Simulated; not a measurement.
**Molecular dynamics, with input and output: BSiH₅OF₂ (part 1 of 3)**

System: BSiH₅OF₂.
Method: RKS r2SCAN-D4/def2-SVP.

It belongs to a series of runs on one base structure; here: dynamics from the highest image of the converged band. Figures and captions count atoms from 1; the log counts them from 0 in places.

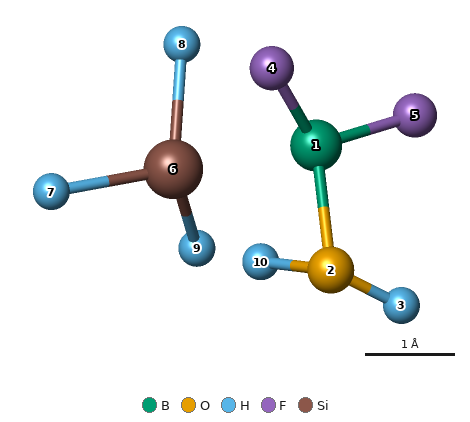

Figure 1. The structure as given in the input (ball-and-stick view, seen at a tilt; atoms are numbered from 1 in the order of the input). Bond lengths as drawn: B–F 1.34 to 1.35 Å, B–O 1.56 Å, H–O 0.97 to 1.21 Å and H–Si 1.49 to 1.50 Å.

Input:
```yaml
crystal:
  periodic: [false, false, false]
  atoms:
    - { symbol: B, position_ang: [0.151894, 0.21716, 0.282635] }
    - { symbol: O, position_ang: [-0.22224, -0.520647, 1.606859] }
    - { symbol: H, position_ang: [-1.151071, -0.800705, 1.531866] }
    - { symbol: F, position_ang: [1.42756, -0.025994, -0.060265] }
    - { symbol: F, position_ang: [-0.813603, 0.031119, -0.648827] }
    - { symbol: Si, position_ang: [0.095238, 2.40604, 0.819357] }
    - { symbol: H, position_ang: [1.16061, 2.904781, 1.740649] }
    - { symbol: H, position_ang: [0.413676, 2.839921, -0.573788] }
    - { symbol: H, position_ang: [-1.21601, 3.015342, 1.208695] }
    - { symbol: H, position_ang: [-0.233752, 0.687683, 1.635522] }
basis:
  gaussian: { orbitals: def2-SVP }
hamiltonian:
  xc: r2scan
  dispersion: d4
md:
  timestep: 0.5
  n_steps: 200
  ensemble: nve
  temperature: 100.0
  initial_velocities: maxwell_boltzmann
  seed: 6565
```

Launch command:
```bash
dft run input.yaml --threads 4 --pin off --max-ram 5120MiB --backend cpu --events-out ev --progress --plain --runs-dir out
```

The program's output:
```
Engine: dft, x86_64-unknown-linux-gnu
Functional definition: r2SCAN
  parameter k0 = 0.174
  parameter k1 = 0.065
  parameter a1 = 4.9479
  exchange = r2scan_x(k0 = k0, k1 = k1, a1 = a1)
  correlation = r2scan_c
1079 factors; their error is unknown
mean field evaluation 1: about -16100.6961 eV, gradient 5.1e1 eV
mean field evaluation 2: about -16092.5284 eV, gradient 8.5e1 eV
mean field evaluation 4: about -16104.8158 eV, gradient 4.5e0 eV
mean field evaluation 8: about -16104.8579 eV, gradient 7.0e-2 eV
mean field evaluation 16: about -16104.7896 eV, gradient 7.3e-5 eV
mean field -16104.78964722 eV, -591.8401033168 hartree, gradient 1.1e-5 eV, S^2 0.000000; 0 other end points of the search recorded, 0 dependent functions left out
the calculation of the forces begins
reference -16104.78965671 eV, -591.8401036658 hartree; 25, 25 occupied and 74, 74 virtual orbitals, 1079 factors
md step     0: t =     0.00 fs  T =   100.0 K  F+E_penalty+E_count = -16104.83174044 eV  E_kin = 0.103408 eV  conserved = -16104.72833244 eV  (28 SCF iters)
these checks for a lower state are left out or cut short: starts, cluster_reference, orbital_swaps, neighbouring_geometries, increment
1079 factors; their error is unknown
mean field -16104.78731970 eV, -591.8400177820 hartree, gradient 1.3e-5 eV, S^2 0.000000; 0 other end points of the search recorded, 0 dependent functions left out
the calculation of the forces begins
reference -16104.78732921 eV, -591.8400181314 hartree; 25, 25 occupied and 74, 74 virtual orbitals, 1079 factors
md step     1: t =     0.50 fs  T =    97.8 K  F+E_penalty+E_count = -16104.82941404 eV  E_kin = 0.101138 eV  conserved = -16104.72827646 eV  (32 SCF iters)
[... from here on the SCF iterations and repeated set-up lines of each step are left out, up to the last step ...]
md step     2: t =     1.00 fs  T =    91.9 K  F+E_penalty+E_count = -16104.82321572 eV  E_kin = 0.095064 eV  conserved = -16104.72815220 eV  (32 SCF iters)
md step     3: t =     1.50 fs  T =    84.2 K  F+E_penalty+E_count = -16104.81507131 eV  E_kin = 0.087059 eV  conserved = -16104.72801208 eV  (32 SCF iters)
md step     4: t =     2.00 fs  T =    76.7 K  F+E_penalty+E_count = -16104.80717462 eV  E_kin = 0.079269 eV  conserved = -16104.72790525 eV  (32 SCF iters)
md step     5: t =     2.50 fs  T =    70.9 K  F+E_penalty+E_count = -16104.80121051 eV  E_kin = 0.073348 eV  conserved = -16104.72786240 eV  (32 SCF iters)
md step     6: t =     3.00 fs  T =    67.7 K  F+E_penalty+E_count = -16104.79785912 eV  E_kin = 0.069968 eV  conserved = -16104.72789092 eV  (32 SCF iters)
md step     7: t =     3.50 fs  T =    66.4 K  F+E_penalty+E_count = -16104.79667624 eV  E_kin = 0.068702 eV  conserved = -16104.72797422 eV  (32 SCF iters)
md step     8: t =     4.00 fs  T =    66.0 K  F+E_penalty+E_count = -16104.79636623 eV  E_kin = 0.068292 eV  conserved = -16104.72807393 eV  (31 SCF iters)
md step     9: t =     4.50 fs  T =    65.0 K  F+E_penalty+E_count = -16104.79539628 eV  E_kin = 0.067256 eV  conserved = -16104.72813988 eV  (32 SCF iters)
md step    10: t =     5.00 fs  T =    62.5 K  F+E_penalty+E_count = -16104.79278210 eV  E_kin = 0.064652 eV  conserved = -16104.72813042 eV  (32 SCF iters)
md step    11: t =     5.50 fs  T =    58.7 K  F+E_penalty+E_count = -16104.78871880 eV  E_kin = 0.060680 eV  conserved = -16104.72803853 eV  (32 SCF iters)
md step    12: t =     6.00 fs  T =    54.9 K  F+E_penalty+E_count = -16104.78465324 eV  E_kin = 0.056744 eV  conserved = -16104.72790935 eV  (31 SCF iters)
md step    13: t =     6.50 fs  T =    52.9 K  F+E_penalty+E_count = -16104.78257402 eV  E_kin = 0.054752 eV  conserved = -16104.72782209 eV  (32 SCF iters)
md step    14: t =     7.00 fs  T =    54.1 K  F+E_penalty+E_count = -16104.78380882 eV  E_kin = 0.055970 eV  conserved = -16104.72783881 eV  (32 SCF iters)
md step    15: t =     7.50 fs  T =    58.2 K  F+E_penalty+E_count = -16104.78809865 eV  E_kin = 0.060143 eV  conserved = -16104.72795557 eV  (32 SCF iters)
md step    16: t =     8.00 fs  T =    63.4 K  F+E_penalty+E_count = -16104.79365298 eV  E_kin = 0.065548 eV  conserved = -16104.72810475 eV  (32 SCF iters)
md step    17: t =     8.50 fs  T =    67.7 K  F+E_penalty+E_count = -16104.79817237 eV  E_kin = 0.069970 eV  conserved = -16104.72820190 eV  (29 SCF iters)
md step    18: t =     9.00 fs  T =    69.6 K  F+E_penalty+E_count = -16104.80013153 eV  E_kin = 0.071932 eV  conserved = -16104.72819930 eV  (31 SCF iters)
md step    19: t =     9.50 fs  T =    69.1 K  F+E_penalty+E_count = -16104.79953128 eV  E_kin = 0.071427 eV  conserved = -16104.72810386 eV  (32 SCF iters)
md step    20: t =    10.00 fs  T =    67.6 K  F+E_penalty+E_count = -16104.79782295 eV  E_kin = 0.069862 eV  conserved = -16104.72796133 eV  (31 SCF iters)
md step    21: t =    10.50 fs  T =    67.1 K  F+E_penalty+E_count = -16104.79722265 eV  E_kin = 0.069395 eV  conserved = -16104.72782769 eV  (30 SCF iters)
md step    22: t =    11.00 fs  T =    69.7 K  F+E_penalty+E_count = -16104.79983590 eV  E_kin = 0.072088 eV  conserved = -16104.72774815 eV  (31 SCF iters)
md step    23: t =    11.50 fs  T =    76.6 K  F+E_penalty+E_count = -16104.80693628 eV  E_kin = 0.079190 eV  conserved = -16104.72774626 eV  (32 SCF iters)
md step    24: t =    12.00 fs  T =    87.8 K  F+E_penalty+E_count = -16104.81858870 eV  E_kin = 0.090769 eV  conserved = -16104.72781946 eV  (31 SCF iters)
md step    25: t =    12.50 fs  T =   102.3 K  F+E_penalty+E_count = -16104.83369133 eV  E_kin = 0.105752 eV  conserved = -16104.72793978 eV  (31 SCF iters)
md step    26: t =    13.00 fs  T =   118.3 K  F+E_penalty+E_count = -16104.85042787 eV  E_kin = 0.122369 eV  conserved = -16104.72805904 eV  (32 SCF iters)
md step    27: t =    13.50 fs  T =   134.3 K  F+E_penalty+E_count = -16104.86703207 eV  E_kin = 0.138909 eV  conserved = -16104.72812278 eV  (31 SCF iters)
md step    28: t =    14.00 fs  T =   149.4 K  F+E_penalty+E_count = -16104.88262681 eV  E_kin = 0.154532 eV  conserved = -16104.72809520 eV  (32 SCF iters)
md step    29: t =    14.50 fs  T =   164.2 K  F+E_penalty+E_count = -16104.89775047 eV  E_kin = 0.169766 eV  conserved = -16104.72798486 eV  (31 SCF iters)
md step    30: t =    15.00 fs  T =   180.2 K  F+E_penalty+E_count = -16104.91418866 eV  E_kin = 0.186336 eV  conserved = -16104.72785234 eV  (31 SCF iters)
md step    31: t =    15.50 fs  T =   199.5 K  F+E_penalty+E_count = -16104.93403841 eV  E_kin = 0.206261 eV  conserved = -16104.72777789 eV  (31 SCF iters)
md step    32: t =    16.00 fs  T =   223.1 K  F+E_penalty+E_count = -16104.95849083 eV  E_kin = 0.230682 eV  conserved = -16104.72780848 eV  (29 SCF iters)
md step    33: t =    16.50 fs  T =   250.7 K  F+E_penalty+E_count = -16104.98713352 eV  E_kin = 0.259212 eV  conserved = -16104.72792180 eV  (30 SCF iters)
md step    34: t =    17.00 fs  T =   280.7 K  F+E_penalty+E_count = -16105.01827074 eV  E_kin = 0.290223 eV  conserved = -16104.72804808 eV  (29 SCF iters, 3 dispersion substeps)
md step    35: t =    17.50 fs  T =   311.3 K  F+E_penalty+E_count = -16105.04997908 eV  E_kin = 0.321859 eV  conserved = -16104.72812042 eV  (30 SCF iters, 3 dispersion substeps)
md step    36: t =    18.00 fs  T =   341.4 K  F+E_penalty+E_count = -16105.08114258 eV  E_kin = 0.353028 eV  conserved = -16104.72811424 eV  (29 SCF iters, 3 dispersion substeps)
md step    37: t =    18.50 fs  T =   371.2 K  F+E_penalty+E_count = -16105.11187091 eV  E_kin = 0.383821 eV  conserved = -16104.72804950 eV  (30 SCF iters, 3 dispersion substeps)
md step    38: t =    19.00 fs  T =   401.6 K  F+E_penalty+E_count = -16105.14323134 eV  E_kin = 0.415262 eV  conserved = -16104.72796940 eV  (29 SCF iters, 3 dispersion substeps)
md step    39: t =    19.50 fs  T =   433.9 K  F+E_penalty+E_count = -16105.17659818 eV  E_kin = 0.448682 eV  conserved = -16104.72791662 eV  (29 SCF iters, 3 dispersion substeps)
md step    40: t =    20.00 fs  T =   469.1 K  F+E_penalty+E_count = -16105.21298361 eV  E_kin = 0.485065 eV  conserved = -16104.72791852 eV  (29 SCF iters, 3 dispersion substeps)
md step    41: t =    20.50 fs  T =   507.3 K  F+E_penalty+E_count = -16105.25258194 eV  E_kin = 0.524598 eV  conserved = -16104.72798416 eV  (29 SCF iters, 3 dispersion substeps)
md step    42: t =    21.00 fs  T =   547.8 K  F+E_penalty+E_count = -16105.29459930 eV  E_kin = 0.566494 eV  conserved = -16104.72810575 eV  (29 SCF iters, 3 dispersion substeps)
md step    43: t =    21.50 fs  T =   589.0 K  F+E_penalty+E_count = -16105.33736273 eV  E_kin = 0.609104 eV  conserved = -16104.72825922 eV  (30 SCF iters, 3 dispersion substeps)
md step    44: t =    22.00 fs  T =   628.9 K  F+E_penalty+E_count = -16105.37869770 eV  E_kin = 0.650293 eV  conserved = -16104.72840496 eV  (30 SCF iters, 3 dispersion substeps)
md step    45: t =    22.50 fs  T =   665.4 K  F+E_penalty+E_count = -16105.41653547 eV  E_kin = 0.688037 eV  conserved = -16104.72849805 eV  (29 SCF iters, 3 dispersion substeps)
md step    46: t =    23.00 fs  T =   697.3 K  F+E_penalty+E_count = -16105.44958478 eV  E_kin = 0.721077 eV  conserved = -16104.72850764 eV  (29 SCF iters, 3 dispersion substeps)
md step    47: t =    23.50 fs  T =   724.6 K  F+E_penalty+E_count = -16105.47776113 eV  E_kin = 0.749319 eV  conserved = -16104.72844208 eV  (29 SCF iters, 3 dispersion substeps)
md step    48: t =    24.00 fs  T =   748.2 K  F+E_penalty+E_count = -16105.50204622 eV  E_kin = 0.773696 eV  conserved = -16104.72835005 eV  (30 SCF iters, 3 dispersion substeps)
md step    49: t =    24.50 fs  T =   769.2 K  F+E_penalty+E_count = -16105.52374420 eV  E_kin = 0.795446 eV  conserved = -16104.72829788 eV  (29 SCF iters, 3 dispersion substeps)
md step    50: t =    25.00 fs  T =   788.3 K  F+E_penalty+E_count = -16105.54351663 eV  E_kin = 0.815194 eV  conserved = -16104.72832231 eV  (29 SCF iters, 3 dispersion substeps)
md step    51: t =    25.50 fs  T =   805.0 K  F+E_penalty+E_count = -16105.56085448 eV  E_kin = 0.832449 eV  conserved = -16104.72840531 eV  (30 SCF iters, 3 dispersion substeps)
md step    52: t =    26.00 fs  T =   818.0 K  F+E_penalty+E_count = -16105.57436574 eV  E_kin = 0.845877 eV  conserved = -16104.72848914 eV  (30 SCF iters, 3 dispersion substeps)
md step    53: t =    26.50 fs  T =   826.0 K  F+E_penalty+E_count = -16105.58266030 eV  E_kin = 0.854142 eV  conserved = -16104.72851855 eV  (30 SCF iters, 3 dispersion substeps)
md step    54: t =    27.00 fs  T =   828.5 K  F+E_penalty+E_count = -16105.58520798 eV  E_kin = 0.856734 eV  conserved = -16104.72847428 eV  (30 SCF iters, 3 dispersion substeps)
md step    55: t =    27.50 fs  T =   826.1 K  F+E_penalty+E_count = -16105.58266220 eV  E_kin = 0.854287 eV  conserved = -16104.72837520 eV  (29 SCF iters, 3 dispersion substeps)
md step    56: t =    28.00 fs  T =   820.4 K  F+E_penalty+E_count = -16105.57658428 eV  E_kin = 0.848324 eV  conserved = -16104.72826056 eV  (28 SCF iters, 3 dispersion substeps)
md step    57: t =    28.50 fs  T =   813.0 K  F+E_penalty+E_count = -16105.56883273 eV  E_kin = 0.840664 eV  conserved = -16104.72816858 eV  (29 SCF iters, 3 dispersion substeps)
md step    58: t =    29.00 fs  T =   805.4 K  F+E_penalty+E_count = -16105.56094135 eV  E_kin = 0.832817 eV  conserved = -16104.72812436 eV  (29 SCF iters, 3 dispersion substeps)
md step    59: t =    29.50 fs  T =   798.3 K  F+E_penalty+E_count = -16105.55368949 eV  E_kin = 0.825554 eV  conserved = -16104.72813572 eV  (29 SCF iters, 3 dispersion substeps)
md step    60: t =    30.00 fs  T =   791.8 K  F+E_penalty+E_count = -16105.54695114 eV  E_kin = 0.818758 eV  conserved = -16104.72819342 eV  (29 SCF iters, 3 dispersion substeps)
md step    61: t =    30.50 fs  T =   784.8 K  F+E_penalty+E_count = -16105.53984313 eV  E_kin = 0.811574 eV  conserved = -16104.72826925 eV  (29 SCF iters, 3 dispersion substeps)
md step    62: t =    31.00 fs  T =   776.4 K  F+E_penalty+E_count = -16105.53116702 eV  E_kin = 0.802845 eV  conserved = -16104.72832154 eV  (29 SCF iters, 3 dispersion substeps)
md step    63: t =    31.50 fs  T =   765.7 K  F+E_penalty+E_count = -16105.52005915 eV  E_kin = 0.791749 eV  conserved = -16104.72831012 eV  (30 SCF iters, 3 dispersion substeps)
md step    64: t =    32.00 fs  T =   752.8 K  F+E_penalty+E_count = -16105.50662608 eV  E_kin = 0.778412 eV  conserved = -16104.72821364 eV  (30 SCF iters, 3 dispersion substeps)
md step    65: t =    32.50 fs  T =   739.0 K  F+E_penalty+E_count = -16105.49223705 eV  E_kin = 0.764180 eV  conserved = -16104.72805666 eV  (30 SCF iters, 3 dispersion substeps)
md step    66: t =    33.00 fs  T =   726.5 K  F+E_penalty+E_count = -16105.47914775 eV  E_kin = 0.751243 eV  conserved = -16104.72790455 eV  (29 SCF iters, 3 dispersion substeps)
md step    67: t =    33.50 fs  T =   717.2 K  F+E_penalty+E_count = -16105.46951371 eV  E_kin = 0.741684 eV  conserved = -16104.72782960 eV  (29 SCF iters, 3 dispersion substeps)
md step    68: t =    34.00 fs  T =   712.2 K  F+E_penalty+E_count = -16105.46432840 eV  E_kin = 0.736468 eV  conserved = -16104.72786019 eV  (30 SCF iters, 3 dispersion substeps)
md step    69: t =    34.50 fs  T =   710.8 K  F+E_penalty+E_count = -16105.46301622 eV  E_kin = 0.735055 eV  conserved = -16104.72796149 eV  (30 SCF iters, 3 dispersion substeps)
md step    70: t =    35.00 fs  T =   711.6 K  F+E_penalty+E_count = -16105.46395907 eV  E_kin = 0.735894 eV  conserved = -16104.72806533 eV  (30 SCF iters, 3 dispersion substeps)
md step    71: t =    35.50 fs  T =   713.1 K  F+E_penalty+E_count = -16105.46552664 eV  E_kin = 0.737407 eV  conserved = -16104.72811927 eV  (29 SCF iters, 3 dispersion substeps)
md step    72: t =    36.00 fs  T =   714.4 K  F+E_penalty+E_count = -16105.46688839 eV  E_kin = 0.738777 eV  conserved = -16104.72811176 eV  (30 SCF iters, 3 dispersion substeps)
md step    73: t =    36.50 fs  T =   715.7 K  F+E_penalty+E_count = -16105.46820224 eV  E_kin = 0.740135 eV  conserved = -16104.72806730 eV  (30 SCF iters, 3 dispersion substeps)
md step    74: t =    37.00 fs  T =   717.8 K  F+E_penalty+E_count = -16105.47025409 eV  E_kin = 0.742232 eV  conserved = -16104.72802178 eV  (30 SCF iters, 3 dispersion substeps)
md step    75: t =    37.50 fs  T =   721.3 K  F+E_penalty+E_count = -16105.47388319 eV  E_kin = 0.745877 eV  conserved = -16104.72800585 eV  (28 SCF iters, 3 dispersion substeps)
md step    76: t =    38.00 fs  T =   726.7 K  F+E_penalty+E_count = -16105.47947219 eV  E_kin = 0.751436 eV  conserved = -16104.72803644 eV  (29 SCF iters, 3 dispersion substeps)
md step    77: t =    38.50 fs  T =   733.5 K  F+E_penalty+E_count = -16105.48664926 eV  E_kin = 0.758533 eV  conserved = -16104.72811610 eV  (30 SCF iters, 3 dispersion substeps)
md step    78: t =    39.00 fs  T =   740.8 K  F+E_penalty+E_count = -16105.49424701 eV  E_kin = 0.766019 eV  conserved = -16104.72822851 eV  (30 SCF iters, 3 dispersion substeps)
md step    79: t =    39.50 fs  T =   746.8 K  F+E_penalty+E_count = -16105.50055307 eV  E_kin = 0.772211 eV  conserved = -16104.72834166 eV  (30 SCF iters, 3 dispersion substeps)
md step    80: t =    40.00 fs  T =   749.9 K  F+E_penalty+E_count = -16105.50382494 eV  E_kin = 0.775412 eV  conserved = -16104.72841336 eV  (29 SCF iters, 3 dispersion substeps)
md step    81: t =    40.50 fs  T =   749.0 K  F+E_penalty+E_count = -16105.50294970 eV  E_kin = 0.774541 eV  conserved = -16104.72840829 eV  (30 SCF iters, 3 dispersion substeps)
md step    82: t =    41.00 fs  T =   744.3 K  F+E_penalty+E_count = -16105.49796960 eV  E_kin = 0.769646 eV  conserved = -16104.72832386 eV  (30 SCF iters, 3 dispersion substeps)
md step    83: t =    41.50 fs  T =   736.8 K  F+E_penalty+E_count = -16105.49010971 eV  E_kin = 0.761908 eV  conserved = -16104.72820155 eV  (29 SCF iters, 3 dispersion substeps)
md step    84: t =    42.00 fs  T =   728.2 K  F+E_penalty+E_count = -16105.48114547 eV  E_kin = 0.753037 eV  conserved = -16104.72810888 eV  (29 SCF iters, 3 dispersion substeps)
md step    85: t =    42.50 fs  T =   719.8 K  F+E_penalty+E_count = -16105.47239991 eV  E_kin = 0.744306 eV  conserved = -16104.72809408 eV  (29 SCF iters, 3 dispersion substeps)
md step    86: t =    43.00 fs  T =   711.6 K  F+E_penalty+E_count = -16105.46403102 eV  E_kin = 0.735878 eV  conserved = -16104.72815273 eV  (29 SCF iters, 3 dispersion substeps)
md step    87: t =    43.50 fs  T =   702.9 K  F+E_penalty+E_count = -16105.45511566 eV  E_kin = 0.726884 eV  conserved = -16104.72823117 eV  (30 SCF iters, 3 dispersion substeps)
md step    88: t =    44.00 fs  T =   692.6 K  F+E_penalty+E_count = -16105.44444947 eV  E_kin = 0.716179 eV  conserved = -16104.72827026 eV  (29 SCF iters, 3 dispersion substeps)
md step    89: t =    44.50 fs  T =   680.0 K  F+E_penalty+E_count = -16105.43145308 eV  E_kin = 0.703213 eV  conserved = -16104.72824034 eV  (29 SCF iters, 3 dispersion substeps)
md step    90: t =    45.00 fs  T =   665.8 K  F+E_penalty+E_count = -16105.41663499 eV  E_kin = 0.688484 eV  conserved = -16104.72815072 eV  (30 SCF iters, 3 dispersion substeps)
md step    91: t =    45.50 fs  T =   651.2 K  F+E_penalty+E_count = -16105.40147066 eV  E_kin = 0.673438 eV  conserved = -16104.72803289 eV  (30 SCF iters, 3 dispersion substeps)
md step    92: t =    46.00 fs  T =   638.2 K  F+E_penalty+E_count = -16105.38791389 eV  E_kin = 0.659991 eV  conserved = -16104.72792298 eV  (28 SCF iters, 3 dispersion substeps)
md step    93: t =    46.50 fs  T =   628.5 K  F+E_penalty+E_count = -16105.37781441 eV  E_kin = 0.649963 eV  conserved = -16104.72785122 eV  (29 SCF iters, 3 dispersion substeps)
md step    94: t =    47.00 fs  T =   623.3 K  F+E_penalty+E_count = -16105.37242565 eV  E_kin = 0.644591 eV  conserved = -16104.72783446 eV  (29 SCF iters, 3 dispersion substeps)
md step    95: t =    47.50 fs  T =   623.0 K  F+E_penalty+E_count = -16105.37210975 eV  E_kin = 0.644235 eV  conserved = -16104.72787501 eV  (28 SCF iters, 3 dispersion substeps)
md step    96: t =    48.00 fs  T =   627.0 K  F+E_penalty+E_count = -16105.37630112 eV  E_kin = 0.648345 eV  conserved = -16104.72795595 eV  (30 SCF iters, 3 dispersion substeps)
md step    97: t =    48.50 fs  T =   634.1 K  F+E_penalty+E_count = -16105.38377765 eV  E_kin = 0.655734 eV  conserved = -16104.72804326 eV  (29 SCF iters, 3 dispersion substeps)
md step    98: t =    49.00 fs  T =   643.2 K  F+E_penalty+E_count = -16105.39319036 eV  E_kin = 0.665092 eV  conserved = -16104.72809856 eV  (30 SCF iters, 3 dispersion substeps)
md step    99: t =    49.50 fs  T =   653.3 K  F+E_penalty+E_count = -16105.40364588 eV  E_kin = 0.675545 eV  conserved = -16104.72810119 eV  (30 SCF iters, 3 dispersion substeps)
md step   100: t =    50.00 fs  T =   664.3 K  F+E_penalty+E_count = -16105.41500552 eV  E_kin = 0.686938 eV  conserved = -16104.72806739 eV  (30 SCF iters, 3 dispersion substeps)
md step   101: t =    50.50 fs  T =   676.5 K  F+E_penalty+E_count = -16105.42762987 eV  E_kin = 0.699583 eV  conserved = -16104.72804645 eV  (29 SCF iters, 3 dispersion substeps)
md step   102: t =    51.00 fs  T =   690.0 K  F+E_penalty+E_count = -16105.44164623 eV  E_kin = 0.713559 eV  conserved = -16104.72808754 eV  (30 SCF iters, 3 dispersion substeps)
md step   103: t =    51.50 fs  T =   704.0 K  F+E_penalty+E_count = -16105.45623897 eV  E_kin = 0.728040 eV  conserved = -16104.72819933 eV  (30 SCF iters, 3 dispersion substeps)
md step   104: t =    52.00 fs  T =   716.8 K  F+E_penalty+E_count = -16105.46953952 eV  E_kin = 0.741197 eV  conserved = -16104.72834241 eV  (29 SCF iters, 3 dispersion substeps)
```

Timing: the r2SCAN-D4/def2-SVP dynamics run behind this (10 atoms in its input) took 4 min (wall time) on 4 threads of AMD EPYC 7B13 (Zen 3), with a peak memory of 0.19 GiB. The host was shared, so the time is rough. The program was a development build.
